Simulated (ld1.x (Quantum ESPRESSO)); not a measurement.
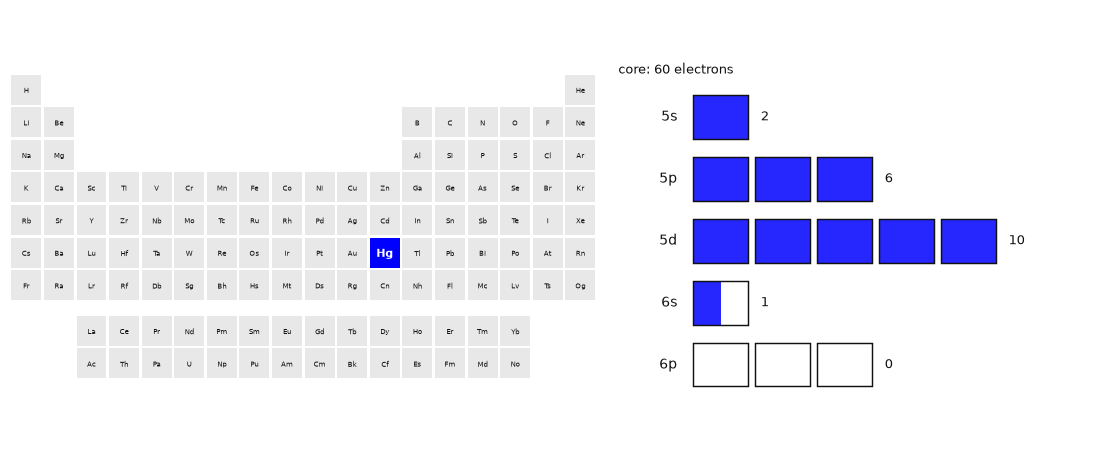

Left, the place of mercury in the periodic table; right, the valence shells of the reference configuration: a box for each of the 2l + 1 orbitals, shaded by the share of the shell that is filled, with the electron count at the right.

Hg: pseudopotential generation (part 1 of 2)

- system: mercury (Hg, Z = 80), core [Kr] 4d10 4f14, reference valence 5s2 5p6 5d10 6s1 6p0 (an ion of charge +1), valence charge 20.
- method: TM semilocal potential, PBE, scalar-relativistic, made with ld1.x (Quantum ESPRESSO) 7.5

## Input file
```
 &input
   title='Hg', zed=80., rel=1, dft='PBE', iswitch=3,
   config='[Xe] 4f14 5d10 6s1 6p0',
   nld=3, rlderiv=1.75, eminld=-11.0, emaxld=5.0, deld=0.04
 /
 &inputp
   pseudotype=1, tm=.true., lloc=1,
   nlcc=.false.,
   file_pseudopw='Hg.pp', file_wfcaegen='ae.wfc', file_wfcncgen='nc.wfc'
 /
3
5S  1  0   2.00   0.00  1.30  1.30  0.0
5D  3  2  10.00   0.00  1.55  1.55  0.0
5P  2  1   6.00   0.00  1.60  1.60  0.0
 &test
   configts(1)='5s2 5p6 5d10 6s1 6p0'
 /
```

## Input of the test run
```
 &input
   title='Hg', zed=80., rel=1, dft='PBE', iswitch=2,
   config='[Xe] 4f14 5d10 6s1 6p0'
 /
 &test
   file_pseudo='Hg.pp', nconf=8,
   configts(1)='5s2 5p6 5d10 6s1 6p0',
   configts(2)='5s2 5p6 5d10 6s2 6p0',
   configts(3)='5s2 5p6 5d10 6s0 6p0',
   configts(4)='5s2 5p6 5d9 6s0 6p0',
   configts(5)='5s2 5p5 5d10 6s2 6p0',
   configts(6)='5s2 5p6 5d10 6s0 6p2',
   configts(7)='5s2 5p6 5d9 6s2 6p0',
   configts(8)='5s1 5p6 5d10 6s2 6p0'
 /
```

Run as:
```bash
ld1.x < Hg.in > Hg.out
```

## The program's output
```
     Program LD1 v.7.5
     --------------------------- All-electron run ----------------------------

     Hg
     scalar relativistic calculation

     atomic number is 80.00
     dft =PBE   lsd =0 sic =0 latt =0  beta=0.20 tr2=1.0E-14
     Exchange-correlation= PBE
                           (   1   4   3   4   0   0   0)
     mesh =1279 r(mesh) =  98.78773 a.u. xmin = -7.00 dx = 0.01250
     1 Ry =  13.60569312 eV, c = 137.03599908

     n l     nl                  e(Ry)          e(Ha)          e(eV)
     1 0     1S 1( 2.00)     -6114.8869     -3057.4434    -83197.2744
     2 0     2S 1( 2.00)     -1084.2784      -542.1392    -14752.3596
     2 1     2P 1( 6.00)      -934.9058      -467.4529    -12720.0418
     3 0     3S 1( 2.00)      -257.8085      -128.9043     -3507.6635
     3 1     3P 1( 6.00)      -214.6619      -107.3310     -2920.6242
     4 0     4S 1( 2.00)       -57.2039       -28.6019      -778.2984
     4 1     4P 1( 6.00)       -43.0617       -21.5308      -585.8839
     3 2     3D 1(10.00)      -169.3220       -84.6610     -2303.7430
     5 0     5S 1( 2.00)        -9.3532        -4.6766      -127.2568
     5 1     5P 1( 6.00)        -5.5582        -2.7791       -75.6237
     4 2     4D 1(10.00)       -26.2967       -13.1484      -357.7849
     4 3     4F 1(14.00)        -7.7122        -3.8561      -104.9295
     5 2     5D 1(10.00)        -1.3849        -0.6924       -18.8419
     6 0     6S 1( 1.00)        -1.0814        -0.5407       -14.7126
     6 1     6P 1( 0.00)        -0.5474        -0.2737        -7.4481

     final scf error:  7.0E-16 reached in  31 iterations

     Etot =  -39244.647215 Ry,  -19622.323607 Ha, -533950.626723 eV

     Ekin =   44068.478223 Ry,   22034.239111 Ha,  599582.191098 eV
     Encl =  -97730.921614 Ry,  -48865.460807 Ha,-1329696.928102 eV
     Eh   =   15157.961560 Ry,    7578.980780 Ha,  206234.573351 eV
     Exc  =    -740.165384 Ry,    -370.082692 Ha,  -10070.463070 eV

     normalization and overlap integrals

     s(1S/1S) =  1.000000  <r> =   0.0166  <r2> =    0.0004  r(max) =   0.0102
     s(2S/2S) =  1.000000  <r> =   0.0699  <r2> =    0.0058  r(max) =   0.0589
     s(2P/2P) =  1.000000  <r> =   0.0633  <r2> =    0.0049  r(max) =   0.0488
     s(3S/3S) =  1.000000  <r> =   0.1806  <r2> =    0.0373  r(max) =   0.1662
     s(3P/3P) =  1.000000  <r> =   0.1821  <r2> =    0.0385  r(max) =   0.1662
     s(4S/4S) =  1.000000  <r> =   0.3992  <r2> =    0.1798  r(max) =   0.3746
     s(4P/4P) =  1.000000  <r> =   0.4254  <r2> =    0.2057  r(max) =   0.3938
     s(3D/3D) =  1.000000  <r> =   0.1650  <r2> =    0.0319  r(max) =   0.1361
     s(5S/5S) =  1.000000  <r> =   0.9017  <r2> =    0.9120  r(max) =   0.8232
     s(5P/5P) =  1.000000  <r> =   1.0398  <r2> =    1.2223  r(max) =   0.9328
     s(4D/4D) =  1.000000  <r> =   0.4489  <r2> =    0.2327  r(max) =   0.4037
     s(4F/4F) =  1.000000  <r> =   0.4826  <r2> =    0.2811  r(max) =   0.3653
     s(5D/5D) =  1.000000  <r> =   1.4704  <r2> =    2.5549  r(max) =   1.1682
     s(6S/6S) =  1.000000  <r> =   2.5116  <r2> =    7.1527  r(max) =   2.1286
     s(6P/6P) =  1.000000  <r> =   3.4582  <r2> =   13.6686  r(max) =   2.8733

     ------------------------ End of All-electron run ------------------------

     --------------------- Generating NC pseudopotential ---------------------

      Generating local pot.: lloc=1, matching radius rcloc =   1.6000

      Wfc   5S  rcut= 1.307  Using Troullier-Martins method

      Wfc   5D  rcut= 1.557  Using Troullier-Martins method

     ------------------- End of pseudopotential generation -------------------

     --------------------------- All-electron run ----------------------------

     Hg
     scalar relativistic calculation

     atomic number is 80.00
     dft =PBE   lsd =0 sic =0 latt =0  beta=0.20 tr2=1.0E-14
     Exchange-correlation= PBE
                           (   1   4   3   4   0   0   0)
     mesh =1279 r(mesh) =  98.78773 a.u. xmin = -7.00 dx = 0.01250
     1 Ry =  13.60569312 eV, c = 137.03599908

     n l     nl                  e(Ry)          e(Ha)          e(eV)
     1 0     1S 1( 2.00)     -6114.8869     -3057.4434    -83197.2744
     2 0     2S 1( 2.00)     -1084.2784      -542.1392    -14752.3596
     2 1     2P 1( 6.00)      -934.9058      -467.4529    -12720.0418
     3 0     3S 1( 2.00)      -257.8085      -128.9043     -3507.6635
     3 1     3P 1( 6.00)      -214.6619      -107.3310     -2920.6242
     4 0     4S 1( 2.00)       -57.2039       -28.6019      -778.2984
     4 1     4P 1( 6.00)       -43.0617       -21.5308      -585.8839
     3 2     3D 1(10.00)      -169.3220       -84.6610     -2303.7430
     5 0     5S 1( 2.00)        -9.3532        -4.6766      -127.2568
     5 1     5P 1( 6.00)        -5.5582        -2.7791       -75.6237
     4 2     4D 1(10.00)       -26.2967       -13.1484      -357.7849
     4 3     4F 1(14.00)        -7.7122        -3.8561      -104.9295
     5 2     5D 1(10.00)        -1.3849        -0.6924       -18.8419
     6 0     6S 1( 1.00)        -1.0814        -0.5407       -14.7126
     6 1     6P 1( 0.00)        -0.5474        -0.2737        -7.4481

     final scf error:  7.0E-16 reached in  31 iterations

     Etot =  -39244.647215 Ry,  -19622.323607 Ha, -533950.626723 eV

     Ekin =   44068.478223 Ry,   22034.239111 Ha,  599582.191098 eV
     Encl =  -97730.921614 Ry,  -48865.460807 Ha,-1329696.928102 eV
     Eh   =   15157.961560 Ry,    7578.980780 Ha,  206234.573351 eV
     Exc  =    -740.165384 Ry,    -370.082692 Ha,  -10070.463070 eV

     normalization and overlap integrals

     s(1S/1S) =  1.000000  <r> =   0.0166  <r2> =    0.0004  r(max) =   0.0102
     s(2S/2S) =  1.000000  <r> =   0.0699  <r2> =    0.0058  r(max) =   0.0589
     s(2P/2P) =  1.000000  <r> =   0.0633  <r2> =    0.0049  r(max) =   0.0488
     s(3S/3S) =  1.000000  <r> =   0.1806  <r2> =    0.0373  r(max) =   0.1662
     s(3P/3P) =  1.000000  <r> =   0.1821  <r2> =    0.0385  r(max) =   0.1662
     s(4S/4S) =  1.000000  <r> =   0.3992  <r2> =    0.1798  r(max) =   0.3746
     s(4P/4P) =  1.000000  <r> =   0.4254  <r2> =    0.2057  r(max) =   0.3938
     s(3D/3D) =  1.000000  <r> =   0.1650  <r2> =    0.0319  r(max) =   0.1361
     s(5S/5S) =  1.000000  <r> =   0.9017  <r2> =    0.9120  r(max) =   0.8232
     s(5P/5P) =  1.000000  <r> =   1.0398  <r2> =    1.2223  r(max) =   0.9328
     s(4D/4D) =  1.000000  <r> =   0.4489  <r2> =    0.2327  r(max) =   0.4037
     s(4F/4F) =  1.000000  <r> =   0.4826  <r2> =    0.2811  r(max) =   0.3653
     s(5D/5D) =  1.000000  <r> =   1.4704  <r2> =    2.5549  r(max) =   1.1682
     s(6S/6S) =  1.000000  <r> =   2.5116  <r2> =    7.1527  r(max) =   2.1286
     s(6P/6P) =  1.000000  <r> =   3.4582  <r2> =   13.6686  r(max) =   2.8733

     ------------------------ End of All-electron run ------------------------

     Computing logarithmic derivative in   1.75373
     Computing logarithmic derivative in   1.75373
     Computing the partial wave expansion
     R is outside the sphere for l=    0 j= 0.00
       no projector for channel:   1
     R is outside the sphere for l=    2 j= 0.00

     ---------------------- Testing the pseudopotential ----------------------

     Hg
     scalar relativistic calculation

     atomic number is 80.00   valence charge is 20.00
     dft =PBE   lsd =0 sic =0 latt =0  beta=0.20 tr2=1.0E-14
     mesh =1279 r(mesh) =  98.78773 xmin = -7.00 dx = 0.01250

     n l     nl             e AE (Ry)        e PS (Ry)    De AE-PS (Ry)
     1 0     5S   1( 2.00)       -9.35320       -9.35321        0.00000
     2 1     5P   1( 6.00)       -5.55824       -5.55824        0.00000
     3 2     5D   1(10.00)       -1.38485       -1.38486        0.00001
     2 0     6S   1( 1.00)       -1.08135       -1.21442        0.13307  !
     3 1     6P   1( 0.00)       -0.54743       -0.57255        0.02512  !

     eps = 2.9E-15  iter = 22

     Etot =  -39244.647215 Ry,  -19622.323607 Ha, -533950.626723 eV
     Etotps =  -309.949112 Ry,    -154.974556 Ha,   -4217.072496 eV

     Ekin =      97.306006 Ry,      48.653003 Ha,    1323.915652 eV
     Encl =    -630.844616 Ry,    -315.422308 Ha,   -8583.078247 eV
     Ehrt =     251.071032 Ry,     125.535516 Ha,    3415.995412 eV
     Ecxc =     -27.147253 Ry,     -13.573626 Ha,    -369.357188 eV
     Epseu=      -0.334281 Ry,      -0.167140 Ha,      -4.548125 eV

     ---------------------- End of pseudopotential test ----------------------
```

## Output of the test run (extracts)
```
     ---------------------- Testing the pseudopotential ----------------------

     Hg
     scalar relativistic calculation

     atomic number is 80.00   valence charge is 20.00
     dft =PBE   lsd =0 sic =0 latt =0  beta=0.20 tr2=1.0E-14
     mesh =1279 r(mesh) =  98.78773 xmin = -7.00 dx = 0.01250

     n l     nl             e AE (Ry)        e PS (Ry)    De AE-PS (Ry)
     1 0     5S   1( 2.00)       -9.35320       -9.35321        0.00000
     2 1     5P   1( 6.00)       -5.55824       -5.55824        0.00000
     3 2     5D   1(10.00)       -1.38485       -1.38486        0.00001
     2 0     6S   1( 1.00)       -1.08135       -1.21442        0.13307  !
     3 1     6P   1( 0.00)       -0.54743       -0.57254        0.02512  !

     eps = 6.4E-15  iter = 21

     Etot =  -39244.647215 Ry,  -19622.323607 Ha, -533950.626723 eV
     Etotps =  -309.949112 Ry,    -154.974556 Ha,   -4217.072507 eV

     Ekin =      96.165702 Ry,      48.082851 Ha,    1308.401027 eV
     Encl =    -630.844617 Ry,    -315.422308 Ha,   -8583.078266 eV
     Ehrt =     251.071033 Ry,     125.535516 Ha,    3415.995424 eV
     Ecxc =     -27.147253 Ry,     -13.573626 Ha,    -369.357189 eV
     Epseu=       0.806023 Ry,       0.403011 Ha,      10.966497 eV

     ---------------------- End of pseudopotential test ----------------------

     ---------------------- Testing the pseudopotential ----------------------

     Hg
     scalar relativistic calculation

     atomic number is 80.00   valence charge is 20.00
     dft =PBE   lsd =0 sic =0 latt =0  beta=0.20 tr2=1.0E-14
     mesh =1279 r(mesh) =  98.78773 xmin = -7.00 dx = 0.01250

     n l     nl             e AE (Ry)        e PS (Ry)    De AE-PS (Ry)
     1 0     5S   1( 2.00)       -8.68619       -8.63538       -0.05081  !
     2 1     5P   1( 6.00)       -4.88878       -4.84116       -0.04761  !
     3 2     5D   1(10.00)       -0.72470       -0.68643       -0.03827  !
     2 0     6S   1( 2.00)       -0.50100       -0.58874        0.08774  !
     3 1     6P   1( 0.00)       -0.07687       -0.07800        0.00113

     eps = 5.6E-15  iter = 21

     Etot =  -39245.432733 Ry,  -19622.716367 Ha, -533961.314250 eV
     Etotps =  -310.845036 Ry,    -155.422518 Ha,   -4229.262163 eV
     dEtot_ae =      -0.785519 Ry
     dEtot_ps =      -0.895923 Ry,   Delta E=       0.110404 Ry

     Ekin =      96.144316 Ry,      48.072158 Ha,    1308.110062 eV
     Encl =    -645.006022 Ry,    -322.503011 Ha,   -8775.753997 eV
     Ehrt =     264.891931 Ry,     132.445966 Ha,    3604.038328 eV
     Ecxc =     -27.656121 Ry,     -13.828060 Ha,    -376.280691 eV
     Epseu=       0.780859 Ry,       0.390430 Ha,      10.624134 eV

     ---------------------- End of pseudopotential test ----------------------

     ---------------------- Testing the pseudopotential ----------------------

     Hg
     scalar relativistic calculation

     atomic number is 80.00   valence charge is 20.00
     dft =PBE   lsd =0 sic =0 latt =0  beta=0.20 tr2=1.0E-14
     mesh =1279 r(mesh) =  98.78773 xmin = -7.00 dx = 0.01250

     n l     nl             e AE (Ry)        e PS (Ry)    De AE-PS (Ry)
     1 0     5S   1( 2.00)      -10.09865      -10.15823        0.05958  !
     2 1     5P   1( 6.00)       -6.30509       -6.36006        0.05497  !
     3 2     5D   1(10.00)       -2.11540       -2.15786        0.04246  !
     2 0     6S   1( 0.00)       -1.71684       -1.90029        0.18345  !
     3 1     6P   1( 0.00)       -1.09195       -1.14947        0.05753  !

     eps = 9.3E-15  iter = 24

     Etot =  -39243.252559 Ry,  -19621.626280 Ha, -533931.651472 eV
     Etotps =  -308.396260 Ry,    -154.198130 Ha,   -4195.944872 eV
     dEtot_ae =       1.394655 Ry
     dEtot_ps =       1.552853 Ry,   Delta E=      -0.158197 Ry

     Ekin =      95.900661 Ry,      47.950331 Ha,    1304.794965 eV
     Encl =    -614.942381 Ry,    -307.471191 Ha,   -8366.717331 eV
     Ehrt =     236.398395 Ry,     118.199198 Ha,    3216.364019 eV
     Ecxc =     -26.582656 Ry,     -13.291328 Ha,    -361.675461 eV
     Epseu=       0.829721 Ry,       0.414861 Ha,      11.288936 eV

     ---------------------- End of pseudopotential test ----------------------
```

(Continued in part 2.) Outcome of the run: generated; the pseudo-atom misses its reference levels by up to 1.81 eV (6s, which has no pseudo-wave of its own).

Timing: the run behind this took 2 s of wall time on one thread (processor not recorded).
